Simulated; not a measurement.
# Te2Mo (2H monolayer): a many-body input that goes wrong, and its mend

Aim: the G0W0 gap of Te2Mo (2H monolayer). The first input has a fault.

Main program and level: unnamed code; G0W0 on PBE, plane waves, PAW.

**1. Set-up**

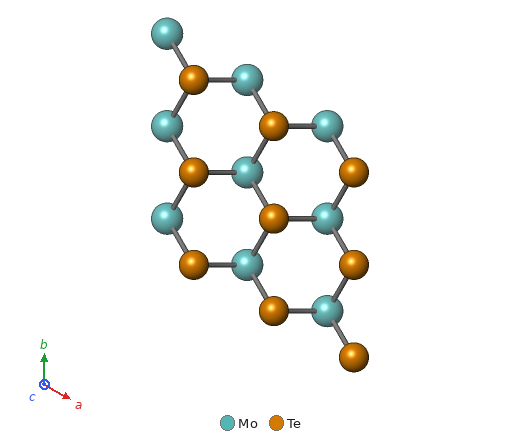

Start, viewed from above; molybdenum teal, tellurium orange. 3×3×1 cells are drawn.

The cell holds 3 atoms: 1 Mo and 2 Te. Cell: a = 3.555 Å, b = 3.555 Å, c = 30.400 Å, α = 90.0°, β = 90.0°, γ = 120.0°. Vacuum lies along c.

Structure file:

```cif
data_structure
_symmetry_space_group_name_H-M 'P 1'
_symmetry_Int_Tables_number 1
_cell_length_a 3.5550
_cell_length_b 3.5550
_cell_length_c 30.4000
_cell_angle_alpha 90.000
_cell_angle_beta 90.000
_cell_angle_gamma 120.000
_cell_volume 332.73
loop_
_atom_site_label
_atom_site_type_symbol
_atom_site_fract_x
_atom_site_fract_y
_atom_site_fract_z
_atom_site_occupancy
Mo1 Mo 0.33333 0.66667 0.50000 1
Te2 Te 0.66667 0.33333 0.55947 1
Te3 Te 0.66667 0.33333 0.44053 1
```

The structure was relaxed with PBE. The runs that relaxed it are not among those shown. Spin-orbit coupling is left out unless a step names it. The default PAW set here is soft_2. Its files were made with PBE. The Coulomb interaction is cut off across the vacuum.

**2. First try**

input.yaml

```yaml
crystal:
  lattice:
    - [3.5550178363, 0.0, 0.0]
    - [-1.7775089182, 3.0787357571, 0.0]
    - [0.0, 0.0, 30.4]
  atoms:
    - { symbol: Mo, position: [0.3333333333, 0.6666666667, 0.5] }
    - { symbol: Te, position: [0.6666666667, 0.3333333333, 0.5594686411] }
    - { symbol: Te, position: [0.6666666667, 0.3333333333, 0.4405313589] }
  periodic: [true, true, false]
kpoints:
  mp_grid: { grid: [6, 6, 1] }
hamiltonian:
  xc: pbe
scf:
  occupations: { method: fixed }
gw:
  n_empty_bands: 351
  ecut_chi: 60
  qp_bands: [v2, c2]
  qp_kpoints: band_edges
  screening: { model: contour_deformation }
  plasmon_pole_fit_frequency: 20
```

Run with:

```sh
$ dft run input.yaml --threads 3 --pin off --max-ram 92160MiB --backend cpu --events-out ev --progress --plain --runs-dir out
```

Numbers of over 12 decimals in the logs are rounded to 6 here.

The log of the run:

```text
Error: inconsistent input (gw.plasmon_pole_fit_frequency, gw.screening.model): the fit frequency is the Godby–Needs plasmon-pole model's, and contour deformation fits no pole — remove gw.plasmon_pole_fit_frequency, or set gw.screening.model: godby_needs
```

Run time: 0.04 s. Hardware: 3 threads of AMD EPYC 7R13 (Zen 3), shared host; peak memory 0.041 GiB.

Q: What is the fault?

The program refused the input before any cycle.

The program's message: “Error: inconsistent input (gw.plasmon_pole_fit_frequency, gw.screening.model): the fit frequency is the Godby–Needs plasmon-pole model's, and contour deformation fits no pole — remove gw.plasmon_pole_ …”

The fault: fit frequency beside contour deformation. Contour deformation fits no pole, so the key has no meaning there.

**3. A better input**

G0W0 replaces the xc potential by the self-energy, built once from these orbitals. Only a window of levels is corrected, while the sums run over the empty bands that the input names.

input.yaml: that of step 2 with these lines changed.

```diff
@@ -17,4 +17,4 @@
 gw:
-  n_empty_bands: 351
-  ecut_chi: 60
+  n_empty_bands: 405
+  ecut_chi: 66.0
   qp_bands: [v2, c2]
@@ -22,2 +22 @@
   screening: { model: contour_deformation }
-  plasmon_pole_fit_frequency: 20
```

Run with:

```sh
$ dft run input.yaml --threads 3 --pin off --max-ram 92160MiB --backend cuda --events-out ev --progress --plain --runs-dir out --devices 1 --max-vram 13GiB
```

The log of the run:

```text
GPUs: using 1 of 1 available (devices: 1).
[...]
device memory: the entry about to start is reckoned to put 2.9 GiB on a device that reports 45.0 GiB free (of which the cap on the GPU budget leaves the run 13.0 GiB)
GPU FFT provider: cuFFT
GPU libraries: cuBLAS 13.8.2, cuFFT 12.4.0, cuSOLVER 12.3.4
Crystal: 3 atoms, lattice volume = 332.727 Å³
Basis set: ecut = 420 eV, 6407 PW (Γ)
Bands: 28, of which v1, the nominal top of the filled ones, is band 23 counted from 1 (22 counted from 0)
Symmetry: 12 space group operations
[...]
k-points: 7 of 36 (time reversal used)
[...]
GPU buffer pool allocated for 124416 grid points (all kernels)
GPU transforms: local potential and band sums: pruned to the plane-wave sphere, on 24×24×216
[...]
SCF iter   1: F=—  HF=-18916.719940 eV  |F-HF|=—  |Δ(HF+E_count)|=         —  Δρ=2.28e-3  dr2=6.12e-3  ethr=1.77e-3  ⟨swp⟩=8.0  Hψ=981  notcnv=0  defer=20
[...]
0    22     -5.7421   -19.6344     1.0071   -18.7538  0.6940    -5.6162    -5.6156  root
     0    23     -5.3212   -17.8352     0.8142   -17.0469  0.6861    -5.2952    -5.2952  root
     0    24     -1.8309   -12.5566    -3.7578   -16.7842  0.6878    -1.3438    -1.3610  root
     0    25     -1.8309   -12.5566    -3.7578   -16.7842  0.6878    -1.3438    -1.3610  root
     1    22     -5.6904   -16.0743     1.3841   -14.3975  0.7166    -5.9872    -5.9831  root
     1    23     -5.4126   -18.2552     0.8681   -17.4383  0.6836    -5.3614    -5.3613  root
     1    24     -2.9223   -12.4321    -3.6715   -16.5667  0.6933    -2.4445    -2.4592  root
     1    25     -2.7125   -13.1616    -3.6861   -17.4285  0.7074    -2.1113    -2.1317  root
[...]
6    22     -6.5927   -18.2794     1.9790   -16.1420  0.6768    -6.7525    -6.7511  root
     6    23     -4.8691   -18.2844     0.3017   -18.1072  0.6847    -4.7451    -4.7446  root
     6    24     -3.7931   -15.2967    -3.6464   -19.5772  0.6796    -3.1366    -3.1591  root
     6    25     -2.9903   -12.8796    -3.7392   -17.1910  0.7030    -2.3991    -2.4182  root
[key lines of the parts left out:]
SCF converged after 7 iterations
Free energy (F): -18916.727733 eV
Fermi energy:    -4.869109 eV
```

Elapsed: 29 s, on 1 × NVIDIA H100 80GB HBM3 (shared by 6 runs) with 3 threads; peak memory 1.7 GiB.

In the SCF lines HF is the Harris–Foulkes energy and dr2 the Hartree energy of the density residual, in eV; the loop may stop once dr2 is under the threshold and the program's other checks hold. Hψ counts applications of the Hamiltonian.

This step gave:

```yaml
bands_summed: 428
plane_waves_in_the_screening_matrix: 419
q_points_in_the_mesh: 36
g0w0_gap_on_the_mesh: 1.585 eV
k_of_the_valence_top: 0.3333, 0.3333, 0
k_of_the_conduction_bottom: 0.3333, 0.3333, 0
starting_gap_on_the_mesh: 1.076 eV
z_at_the_valence_top: 0.6847
z_at_the_conduction_bottom: 0.6796
least_direct_g0w0_gap_on_the_computed_points: 1.585 eV
```

The gap on the mesh goes from 1.08 eV to 1.59 eV, a correction of +0.51 eV. Between the two edge states, bare exchange in place of the xc potential would open the gap by 4.46 eV, and correlation takes back 3.95 eV.

**4. Results**

```
first try  : refused after 0.04 s
better run : G0W0 gap on the mesh 1.59 eV (6×6×1 mesh, 405 empty bands, screening to 66 eV)
```

**Reading.** The second run differs in: empty bands, screening cutoff (eV) and plasmon pole fit frequency. Bands and cutoff are finite, so the gap is not at the basis limit. The miss can reach some tenths of an eV and take either sign; the mesh is an error of its own. The mesh in the plane is coarse for a sheet; gap and any exciton binding can still move on denser ones. The many-body steps are scalar-relativistic: spin-orbit coupling is not in them.

[Paths, hosts, dates, memory and timing lines, banners, echoed tables and standing remarks are left out of the program output.]

[Logs are printed without paths, hosts, clocks, repeated set-up lines and the standing remarks that a program may print on its own settings, such as how far it seeks lower states.]

[Runs of the session that timed out or met a known fault of the program may be left out.]

[Cells called generated may have been cut or substituted from an entry of the Crystallography Open Database or the Materials Project.]

[Hosts, paths, dates, database ids (printed as entryN), source tags and the programs' standing remarks are cut or masked in the printed files.]
